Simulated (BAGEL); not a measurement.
# BPNH3Cl (SMILES [NH]B(P)Cl) at ROHF/cc-pVDZ (density fitting with qzvpp-jkfit)

Aim: the vertical doublet–quartet gap of BPNH3Cl at ROHF/cc-pVDZ (density fitting with qzvpp-jkfit), from 2 runs. 

The results are computed with BAGEL 1.2.2.

32 further runs of the same task are left out: 32 set aside as unsound or not needed.

**1. The molecule**

BPNH3Cl has 7 atoms, charge 0, and is taken as a doublet. SMILES: `[NH]B(P)Cl`. The coordinates come from a GFN2-xTB relaxation. This is one conformer, not always the lowest.

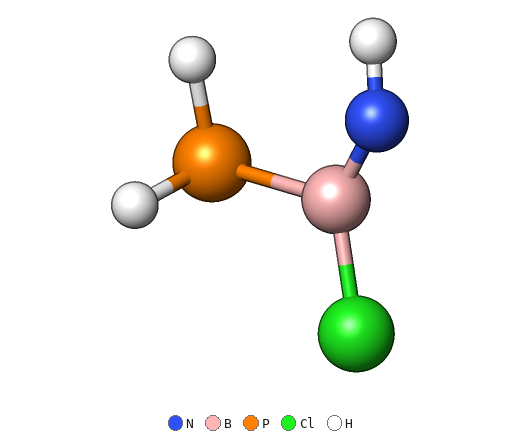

Viewed from a chosen angle; nitrogen blue, boron pink, phosphorus orange, chlorine green, hydrogen white.

**2. The energy at ROHF/cc-pVDZ (density fitting with qzvpp-jkfit)**

hf.json

```json
{ "bagel": [

{
  "title": "molecule",
  "basis": "cc-pvdz.json",
  "df_basis": "qzvpp-jkfit",
  "angstrom": true,
  "geometry": [
    { "atom": "N", "xyz": [   -0.785510,    1.082410,   -0.724090 ] },
    { "atom": "B", "xyz": [   -0.724020,   -0.173150,   -0.395960 ] },
    { "atom": "P", "xyz": [    0.585420,   -0.644320,    1.113380 ] },
    { "atom": "Cl", "xyz": [   -1.425810,   -1.604560,   -1.018610 ] },
    { "atom": "H", "xyz": [   -0.456680,    1.970710,   -0.416170 ] },
    { "atom": "H", "xyz": [    1.270710,    0.566250,    1.185630 ] },
    { "atom": "H", "xyz": [    1.535900,   -1.197350,    0.255820 ] }
  ]
},
{ "title": "rohf", "charge": 0, "nopen": 1 },
{ "title": "print", "file": "orbitals.molden", "orbitals": true }

]}
```

The basis set cc-pVDZ is read from a file made from the Basis Set Exchange's data (not shown).

On the command line:

```
$ BAGEL_NUM_THREADS=1 BAGEL hf.json > hf.out
```

The log of the run:

```text
* using 1 threads per process

  ===============================================================
  ===============================================================

  *** Geometry ***

  { "atom" : "N", "xyz" : [     -1.484399,      2.045458,     -1.368332 ] },
  { "atom" : "B", "xyz" : [     -1.368200,     -0.327206,     -0.748256 ] },
  { "atom" : "P", "xyz" : [      1.106283,     -1.217588,      2.103983 ] },
  { "atom" : "Cl", "xyz" : [     -2.694390,     -3.032179,     -1.924894 ] },
  { "atom" : "H", "xyz" : [     -0.863000,      3.724102,     -0.786447 ] },
  { "atom" : "H", "xyz" : [      2.401294,      1.070057,      2.240516 ] },
  { "atom" : "H", "xyz" : [      2.902430,     -2.262664,      0.483430 ] },

  Number of auxiliary basis functions:      462

  Since a DF basis is specified, we compute 2- and 3-index integrals:
    o Being stored without compression. Storage requirement is 0.023 GB

  Number of basis functions:       79
  Number of electrons      :       47

    * METHOD: MOLECULE                             0.21

  *** Open-shell HF ***

  === Nuclear Repulsion ===
   176.8321595676

      * DIIS with orbital gradients will be used.

  === ROHF iteration (cc-pvdz.json) ===
      0       -880.74434828          0.04194446           0.14
      1       -880.77931492          0.04925694           0.14
      2       -880.81981054          0.04068725           0.14
      3       -881.10338764          0.00478319           0.14
      4       -881.10939867          0.00229441           0.14
      5       -881.11299312          0.00222428           0.15
      6       -881.11599873          0.00220070           0.15
      7       -881.12278139          0.00180509           0.15
      8       -881.12732844          0.00051372           0.15
      9       -881.12939255          0.00026188           0.14
     10       -881.12935885          0.00017902           0.14
     11       -881.12931097          0.00009471           0.14
     12       -881.12942502          0.00008243           0.14
     13       -881.12942672          0.00007343           0.14
     14       -881.12945498          0.00005198           0.14
     15       -881.12945653          0.00002925           0.14
     16       -881.12945955          0.00001540           0.14
     17       -881.12945706          0.00000704           0.14
     18       -881.12945968          0.00000370           0.15
     19       -881.12945991          0.00000211           0.15
     20       -881.12946038          0.00000081           0.15
     21       -881.12946085          0.00000050           0.15
     22       -881.12946092          0.00000033           0.14
     23       -881.12946095          0.00000023           0.15
     24       -881.12946095          0.00000017           0.14
     25       -881.12946094          0.00000012           0.14
     26       -881.12946094          0.00000006           0.15
     27       -881.12946094          0.00000003           0.14
     28       -881.12946094          0.00000001           0.15
     29       -881.12946094          0.00000001           0.15
    * SCF iteration converged.

    * S^2 (ROHF) is 0.7500

    * Permanent dipole moment:
           (   -0.188366,    -1.060680,     0.144665) a.u.

    * METHOD: ROHF                                 4.51

    * METHOD: PRINT                                0.01

  ===============================================================
```

Run time: 5.1 s. Hardware: 1 thread of Arm Neoverse V2, shared host; peak memory 0.11 GiB.

**3. The quartet**

calc.json

```json
{ "bagel": [

{
  "title": "molecule",
  "basis": "cc-pvdz.json",
  "df_basis": "qzvpp-jkfit",
  "angstrom": true,
  "geometry": [
    { "atom": "N", "xyz": [   -0.785510,    1.082410,   -0.724090 ] },
    { "atom": "B", "xyz": [   -0.724020,   -0.173150,   -0.395960 ] },
    { "atom": "P", "xyz": [    0.585420,   -0.644320,    1.113380 ] },
    { "atom": "Cl", "xyz": [   -1.425810,   -1.604560,   -1.018610 ] },
    { "atom": "H", "xyz": [   -0.456680,    1.970710,   -0.416170 ] },
    { "atom": "H", "xyz": [    1.270710,    0.566250,    1.185630 ] },
    { "atom": "H", "xyz": [    1.535900,   -1.197350,    0.255820 ] }
  ]
},
{ "title": "rohf", "nopen": 3 },
{ "title": "print", "file": "orbitals.molden", "orbitals": true }

]}
```

The basis set cc-pVDZ is read from a file made from the Basis Set Exchange's data (not shown).

On the command line:

```
$ BAGEL_NUM_THREADS=1 BAGEL calc.json > calc.out
```

The log of the run:

```text
* using 1 threads per process

  ===============================================================
  ===============================================================

  *** Geometry ***

  { "atom" : "N", "xyz" : [     -1.484399,      2.045458,     -1.368332 ] },
  { "atom" : "B", "xyz" : [     -1.368200,     -0.327206,     -0.748256 ] },
  { "atom" : "P", "xyz" : [      1.106283,     -1.217588,      2.103983 ] },
  { "atom" : "Cl", "xyz" : [     -2.694390,     -3.032179,     -1.924894 ] },
  { "atom" : "H", "xyz" : [     -0.863000,      3.724102,     -0.786447 ] },
  { "atom" : "H", "xyz" : [      2.401294,      1.070057,      2.240516 ] },
  { "atom" : "H", "xyz" : [      2.902430,     -2.262664,      0.483430 ] },

  Number of auxiliary basis functions:      462

  Since a DF basis is specified, we compute 2- and 3-index integrals:
    o Being stored without compression. Storage requirement is 0.023 GB

  Number of basis functions:       79
  Number of electrons      :       47

    * METHOD: MOLECULE                             0.21

  *** Open-shell HF ***

  === Nuclear Repulsion ===
   176.8321595676

      * DIIS with orbital gradients will be used.

  === ROHF iteration (cc-pvdz.json) ===
      0       -880.33916907          0.04668178           0.14
      1       -879.40369814          0.08864529           0.14
      2       -877.01681746          0.11997069           0.14
      3       -880.65983189          0.03049033           0.14
      4       -880.85916658          0.00700826           0.14
      5       -880.88843180          0.00343817           0.14
      6       -880.89992954          0.00364128           0.14
      7       -880.90879672          0.00242998           0.14
      8       -880.91497858          0.00072217           0.14
      9       -880.91580690          0.00055802           0.14
[... 30 lines of this table left out ...]
     40       -880.91750433          0.00000002           0.14
     41       -880.91750433          0.00000001           0.14
     42       -880.91750433          0.00000001           0.14
     43       -880.91750433          0.00000001           0.14
    * SCF iteration converged.

    * S^2 (ROHF) is 3.7500

    * Permanent dipole moment:
           (   -1.147805,    -0.922495,    -0.806912) a.u.

    * METHOD: ROHF                                 6.48

    * METHOD: PRINT                                0.01

  ===============================================================
```

Run time: 6.9 s. Hardware: 1 thread of Arm Neoverse V2, shared host; peak memory 0.11 GiB.

**4. Results**

At ROHF/cc-pVDZ (density fitting with qzvpp-jkfit):

| quantity | value |
| --- | --- |
| doublet: total energy | -881.12946 Eh |
| doublet: dipole moment | 2.76 D |
| doublet: ⟨S²⟩ | 0.750 |
| quartet: total energy | -880.91750 Eh |
| quartet: dipole moment | 4.27 D |
| quartet: ⟨S²⟩ | 3.750 |
| vertical energy of the quartet above the doublet | 5.768 eV |

**Reading.** At this shape the quartet lies 5.77 eV (556 kJ/mol) above the doublet.
